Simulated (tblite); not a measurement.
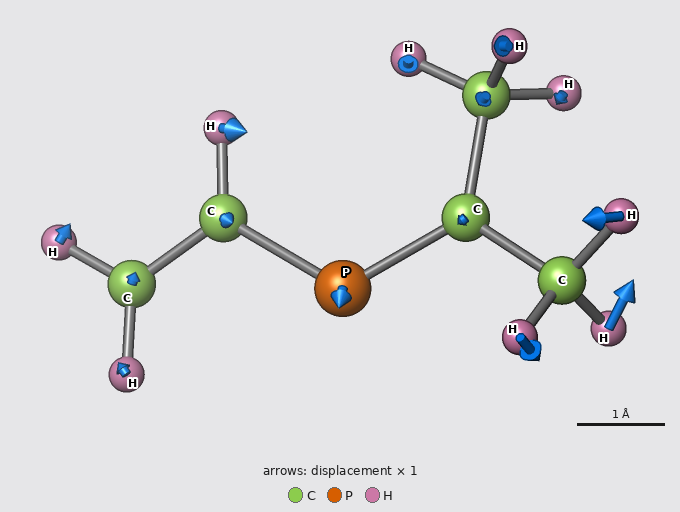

This is a relaxation of C$_{5}$H$_{9}$P. The starting structure is drawn; blue arrows show the displacements, at their true length. The two geometries are superimposed by the best rigid fit.

The picture is a ball-and-stick view, seen from a free direction.

The calculation used GFN2-xTB geometry optimisation, gas phase (tblite). 

### Which element moves most?

Hydrogen: up to 0.66 Å, against 0.31 Å for phosphorus.

### What did the optimiser do to the structure, and how much energy did it gain?

The energy falls by 12.5 kcal/mol in 69 geometry steps. The largest move after the best rigid fit is that of an H atom, 0.66 Å. By element the largest moves are H 0.66 Å, P 0.31 Å, C 0.22 Å. Some distances before and after: C–H 1.133 → 1.091 Å, C–H 1.114 → 1.085 Å, C–C 1.345 → 1.329 Å, C–P 1.677 → 1.689 Å. Bond angles that change, for instance: C–P–C 121.5° → 105.3°, P–C–C 123.2° → 130.0°, H–C–H 113.7° → 108.6°. Groups turn about C–C by about 35°.
